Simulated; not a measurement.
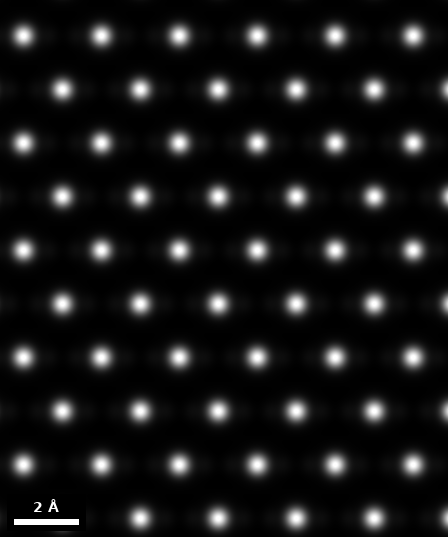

Z-contrast image of RaSi2 (I4_1/amd, No. 141). The image is simulated as a sum over atoms of Z^1.7, blurred by a 0.50 Å probe (no channelling). The probe carries 25 % of its weight in a tail 2.5 times as wide. Model: the end point of a relaxation at fixed volume with DFT PBEsol, scalar-relativistic, plane waves, PAW; the starting structure was generated, so it need not be a known form of this composition.

```
CELL_PARAMETERS angstrom
4.73954 0.00000 0.00000
0.00000 4.73954 0.00000
0.00000 0.00000 14.18322
ATOMIC_POSITIONS crystal
Ra 0.00000 0.00000 0.00000
Ra 0.00000 0.50000 0.25000
Si 0.00000 0.00000 0.41742
Si 0.50000 0.00000 0.16742
Si 0.50000 0.00000 0.33258
Si 0.50000 0.50000 0.08258
Ra 0.50000 0.50000 0.50000
Ra 0.50000 0.00000 0.75000
Si 0.50000 0.50000 0.91742
Si 0.00000 0.50000 0.66742
Si 0.00000 0.50000 0.83258
Si 0.00000 0.00000 0.58258
```

> Along which zone axis is the crystal seen: [110], [221], [101] or [210]? (Directions equivalent by symmetry count as one.)

[221]. The projected cells are 3.35 × 3.92 Å, 115° for [110]; 2.07 × 2.07 Å, 108° for [221]; 2.37 × 4.50 Å, 90° for [101]; 2.12 × 7.17 Å, 98° for [210], and the image repeats as the [221] one does.

Run time: a run of the PBEsol fixed-volume relaxation behind this (6 atoms in its input) took 27 s on 4 threads of Arm Neoverse V1, with a peak memory of 1.1 GiB. The command was `dft run input.yaml --threads 4 --pin off --max-ram 8192MiB --backend cpu --events-out ev --progress --plain --runs-dir out`. The host was shared with other jobs. The program was a development build.
